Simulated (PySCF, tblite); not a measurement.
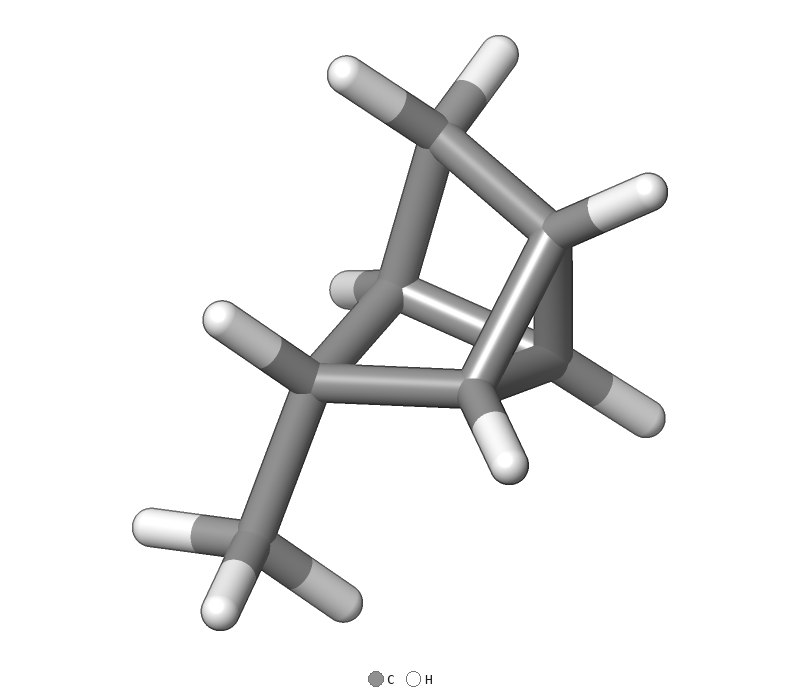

Stick drawing of a structure. Every bond is drawn as one stick, whatever its order.

The computed structure is the end point of a GFN2-xTB optimisation. A GFN2-xTB frequency run at this geometry shows a minimum.

Description:

The molecule is C7H10. Its SMILES string is `C[C@@H]1[C@H]2C[C@@H]3[C@H]2[C@H]13`. Independent rings (smallest set): 1 of 3 members, 2 of 4 members. The point group is C1. Coordination, clear cases only: 1 C tetrahedral.

More results for the same structure follow; atom numbers are the same in all pictures, views and colours differ.

## NMR shielding

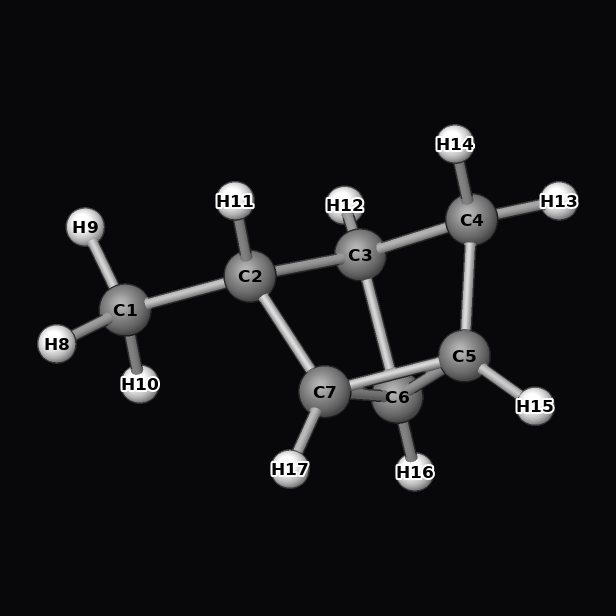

The questions are on isotropic NMR shieldings of the H atoms. A GFN2-xTB frequency run at this geometry shows a minimum. Method: GIAO PBE0/pcSseg-1 NMR shielding, non-relativistic, gas phase (PySCF 2.14.0).

List the isotropic NMR shieldings of the H atoms.

| atom | σ (ppm) |
| --- | --- |
| H8 | 30.24 |
| H9 | 30.28 |
| H10 | 30.39 |
| H11 | 29.56 |
| H12 | 30.05 |
| H13 | 29.09 |
| H14 | 29.93 |
| H15 | 29.94 |
| H16 | 28.73 |
| H17 | 30.16 |

## Electronic properties

A GFN2-xTB frequency run at this geometry shows a minimum. Method: PBE0/pcSseg-1, gas phase (PySCF 2.14.0).

> What is the HOMO energy (Kohn–Sham orbital)?

−7.12 eV.

> Give the LUMO energy (Kohn–Sham orbital) at this level.

1.75 eV.

> What is the dipole moment?

0.20 D.

## Bond orders

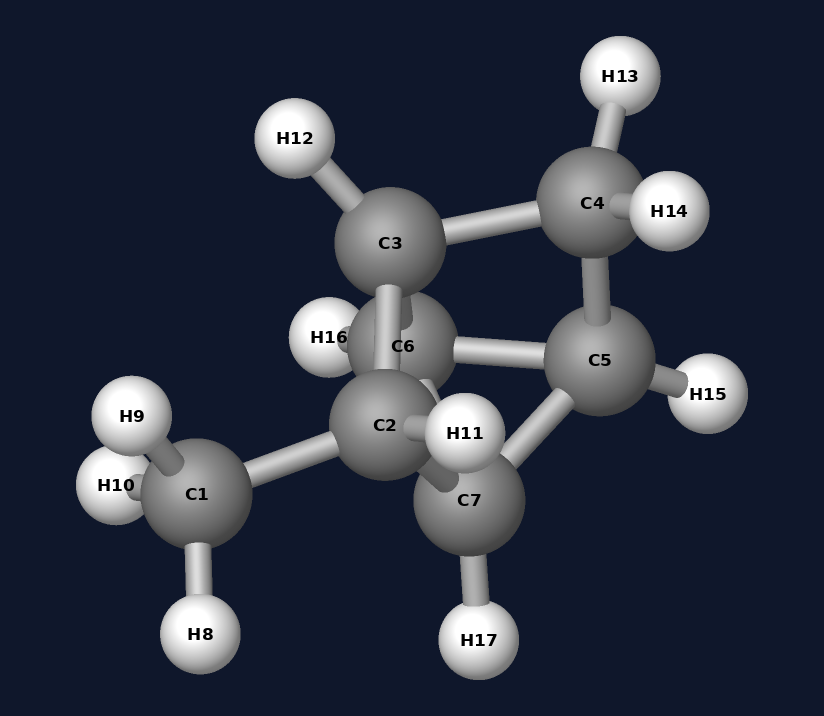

Every bond is drawn as one stick. A GFN2-xTB frequency run at this geometry shows a minimum. Computed with PBE0/pcSseg-1 (PySCF 2.14.0).

List the Mayer bond orders of C1–C2, C2–C3, C2–C7, C3–C4, C3–C6, C4–C5, C5–C6, C5–C7, C6–C7 (bonds between heavy atoms, one of each equivalent set).

```csv
bond,Mayer order,length (Å)
C1–C2,1.05,1.519
C2–C3,0.94,1.540
C2–C7,0.94,1.520
C3–C4,0.98,1.535
C3–C6,0.90,1.554
C4–C5,0.98,1.516
C5–C6,0.88,1.500
C5–C7,0.94,1.518
C6–C7,0.88,1.500
```

Wall times with 17 atoms in the input: PBE0/pcSseg-1 NMR shielding in PySCF, 19 s, on one thread of Arm Neoverse V1. Time covers all that its run computed. The hosts were shared, so the times are rough.
